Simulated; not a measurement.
**AlH$_{2}$N···NH$_{3}$: density, localisation and related maps**

The calculation's input:

```
crystal:
  periodic: [false, false, false]
  atoms:
    - { symbol: Al, position_ang: [0.0, 0.0, 0.0] }
    - { symbol: H, position_ang: [1.0441, 0.0, 1.4169] }
    - { symbol: "N", position_ang: [2.084, 0.0, 0.3891] }
    - { symbol: H, position_ang: [2.5506, -0.9179, 0.1373] }
    - { symbol: H, position_ang: [2.5353, 0.9179, 0.1109] }
    - { symbol: "N", position_ang: [-1.6627, 0.0, -0.96] }
    - { symbol: H, position_ang: [-2.3316, -0.8164, -0.8614] }
    - { symbol: H, position_ang: [-1.9118, 0.8164, -1.5886] }
basis:
  gaussian: { orbitals: def2-SVP }
hamiltonian:
  xc: pbe
  dispersion: d4
relax:
  f_tol: 0.15
  max_steps: 25
  restrain:
    - { distance: [1, 2], at: 1.06, k: 30.0 }
    - { distance: [0, 1], at: 2.76, k: 30.0 }
    - { distance: [0, 2], at: 3.12, k: 30.0 }
output:
  orbitals: {}
```

Launched as:

```sh
dft run input.yaml --threads 1 --pin off --max-ram 2048MiB --backend cpu --events-out ev --progress --plain --runs-dir out
```

The fields are those of the run's last geometry, not of the input's.

Not at a stationary point (largest force 0.6 eV/Å).

These are results of an electronic-structure code, RKS PBE-D4/def2-SVP, not measurements.

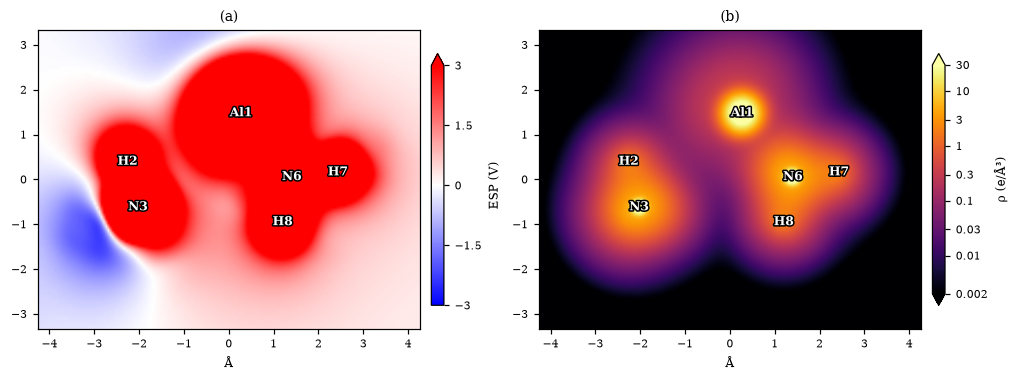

Figure 1. (a) molecular electrostatic potential; (b) total electron density on the plane of atoms Al1, N6 and H8.

What do the fields say about this system?

- The section cuts through Al, H and N sites.
- Al1···N3 (3.12 Å): the density falls to about 0.08 e/Å³ on the way.
- Al–N (1.82 Å): ρ is about 0.75 e/Å³ halfway.
- N–H (1.03 Å): the density is about 2.7 e/Å³ at the midpoint.
- Outside the dense part of the complex the potential is most negative (−2.3 V) near N3.

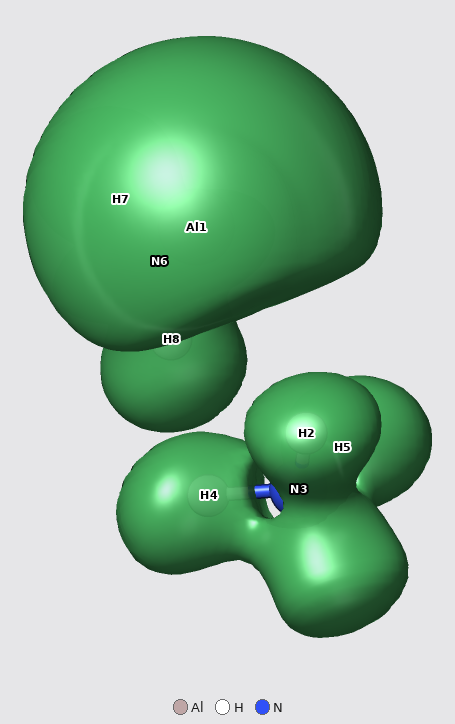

Figure 2. Isosurface of the ELF at 0.75 (green), seen at an oblique angle. Only the valence region is drawn (cores and ρ < 0.01 e/Å³ removed).

Describe the localisation domains.

At this value the surface marks out one lobe on Al, pointing away from the bonds (lone pairs) and two joined regions spread over several atoms (H, N), in which their bonds and any lone pairs are merged. Along the contacts the grid gives the following. Al1···N3 (3.12 Å): the ELF is about 0.15 at the midpoint. Al–N (1.82 Å): the ELF peaks at about 0.90 in the valence shell of N, 0.6 Å from its nucleus, and is about 0.60 at the midpoint.

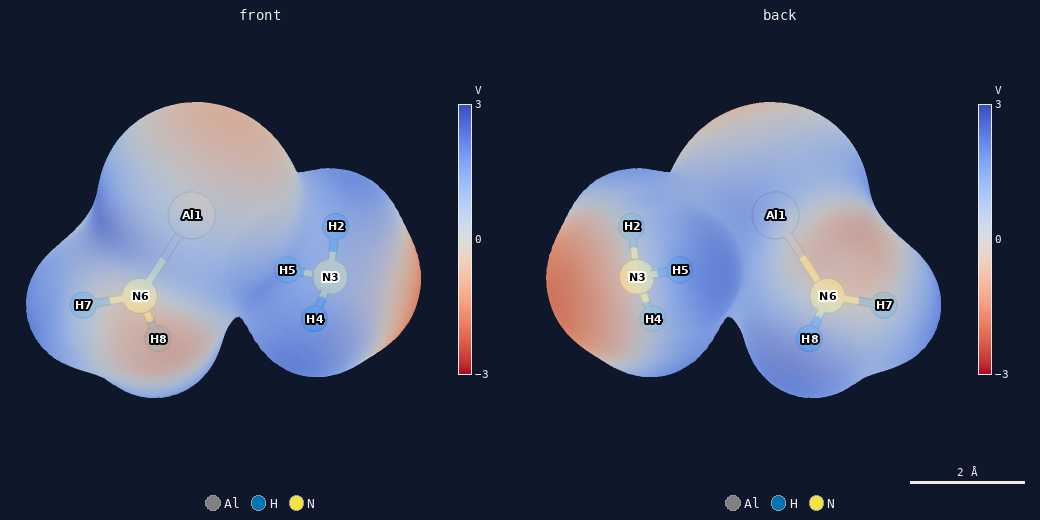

Figure 3. The molecular electrostatic potential painted on the density surface at 0.004 e/bohr³, seen from the front and from behind; red is negative and blue positive.

Which sites attract a positive test charge, and which a negative one?

A positive charge is drawn to the negative regions and a negative charge to the positive ones. The most negative region (about −1.8 V) lies over N3, the most positive (about +2.1 V) over Al1, H4, H5 and H8. N3 is a likely acceptor of a hydrogen bond.

Run time: the PBE-D4/def2-SVP relaxation behind this (8 atoms in its input) took 32 s of wall time on one thread of Arm Neoverse V1, with a peak memory of 0.12 GiB. The host was shared, and the program was a development build.
